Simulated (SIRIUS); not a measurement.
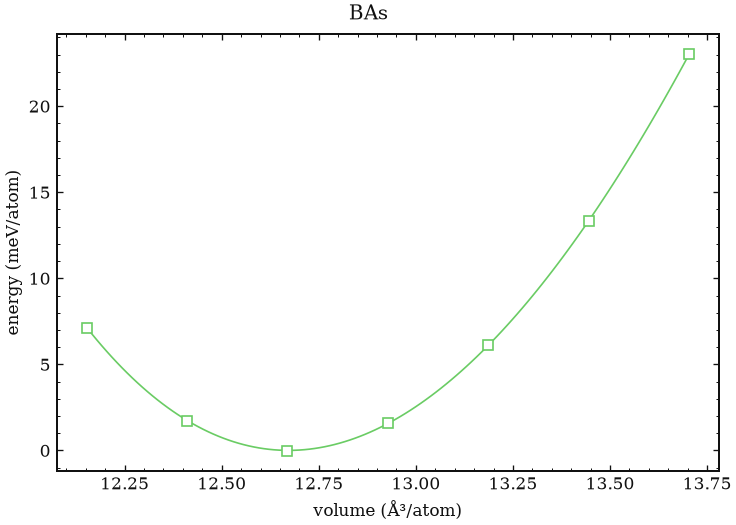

Plotted: energy against volume for BAs, space group Pm-3m (No. 221) (cell built by us, not taken from a database).

The given structure:
```yaml
crystal:
  lattice:
    - [2.95701, 0.00000, 0.00000]
    - [0.00000, 2.95701, 0.00000]
    - [0.00000, 0.00000, 2.95701]
  atoms:
    - { symbol: B, position: [0.50000, 0.50000, 0.50000] }
    - { symbol: As, position: [0.00000, 0.00000, 0.00000] }
```

Calculation (SIRIUS 7.12.0): all-electron LAPW DFT, no spin polarisation; energies at scaled volumes of the given cell, shape and fractions fixed, counted from the fit's minimum, third-order Birch-Murnaghan fit. Level: PBE.

k mesh 9×9×9; occupations Fermi–Dirac; smearing width 0.05 eV; potentials all electron FP LAPW; program settings basis apw+lo standard, gk cutoff 3.71 1/bohr, pw cutoff 20 1/bohr.

This calculation gives: equilibrium volume 12.67 Å³/atom and bulk modulus 100 GPa.

Now B is replaced by Ti on all its sites, which gives TiAs in the same structure. The second calculation uses k mesh 8×8×8. What happens?

The equilibrium volume rises from 12.67 to 16.27 Å³/atom (+28 %) and the bulk modulus rises from 100 to 119 GPa (+19 %).

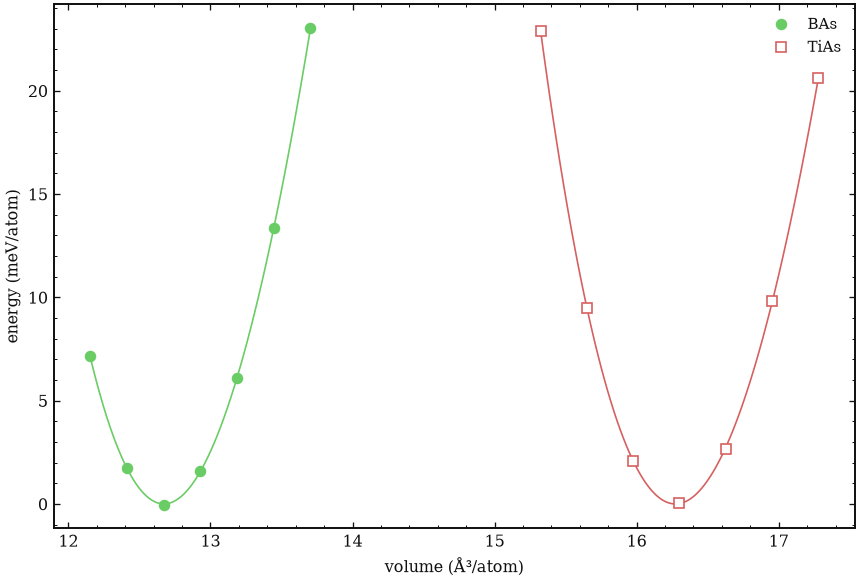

The two results together.

V0 and the bulk modulus come from third-order Birch–Murnaghan fits.

Of two timed runs behind this (PBE equation of state; inputs of 2 atoms), the shorter took 3.8 min of wall time and the longer 6.4 min, on one thread of Arm Neoverse V1. The hosts were shared with other jobs.
